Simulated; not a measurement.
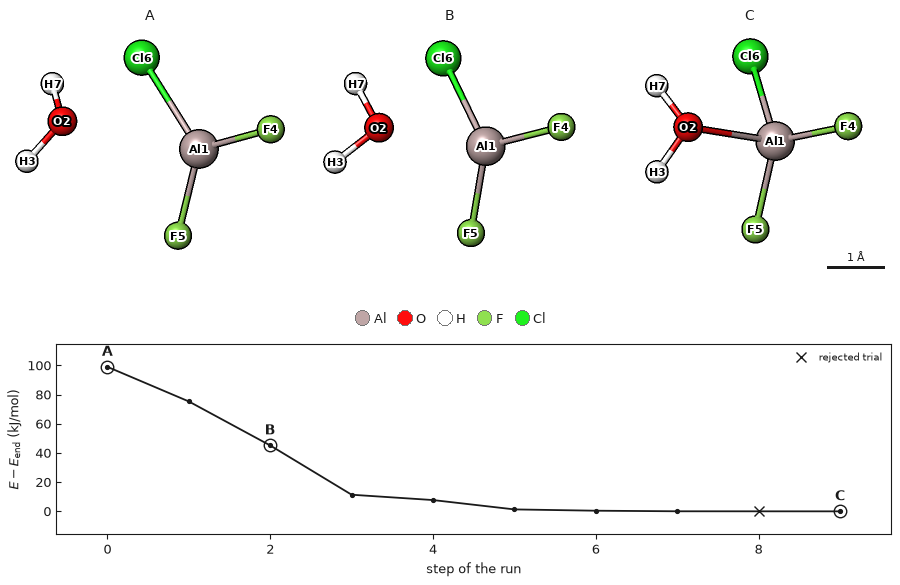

Frames of a relaxation of AlH₂OClF₂, marked on the history of the run. The picture is a ball-and-stick view, seen at a tilt.

The run was meant to prepare an end point of a later path (reaction) calculation, from a guessed geometry; whether the relaxed structure still is that end point isn't judged here.

These are results of RKS PBE0-D4/def2-mTZVP, not measurements. (no spin polarisation; force threshold 0.03 eV/Å; at most 50 steps)

What happens along the run?

H3 moves most after the best rigid fit: 0.58 Å. Largest moves by element: H 0.58 Å, O 0.56 Å, Al 0.47 Å, F 0.45 Å, Cl 0.25 Å. Some distances before and after: Al1–O2 2.956 → 1.943 Å, Al1–Cl6 2.187 → 2.114 Å, Al1–F5 1.634 → 1.659 Å, O2–H7 0.985 → 0.969 Å. New bonds form, among them: Al1–O2 (2.96 → 1.94 Å). Bond angles that change, for instance: F4–Al1–F5 121.4° → 117.6°, H3–O2–H7 104.6° → 107.2°, F4–Al1–Cl6 119.2° → 116.7°. Over 8 accepted moves (9 points after the start) the energy falls by 99.1 kJ/mol. The largest force component goes from 1.2 to 0.021 eV/Å. The line search rejected the trial step at point 8 of the run, counted from 0. The run took 22 s on 4 threads of Intel(R) Xeon(R) Platinum 8259CL CPU @ 2.50GHz (Skylake/Cascade Lake) (shared host), peak memory 0.26 GiB. From step 0 to 2: O2 moves most (0.38 Å), energy −53.9 kJ/mol. From step 2 to 9: H3 moves most (0.44 Å), energy −45.2 kJ/mol.

```csv
step,"E − E(0), kJ/mol","largest force component, eV/Å",note
0,0.00,1.2383,
1,-23.71,1.2140,
2,-53.88,1.3719,
3,-87.65,0.7173,
4,-91.31,1.3224,
5,-97.72,0.2945,
6,-98.61,0.0712,
7,-99.00,0.0510,
8,-99.00,0.0734,rejected
9,-99.05,0.0207,
```

Limits of the set-up: the start holds two separate molecules, 2.6 Å apart at their closest, whose relative position is a soft coordinate.
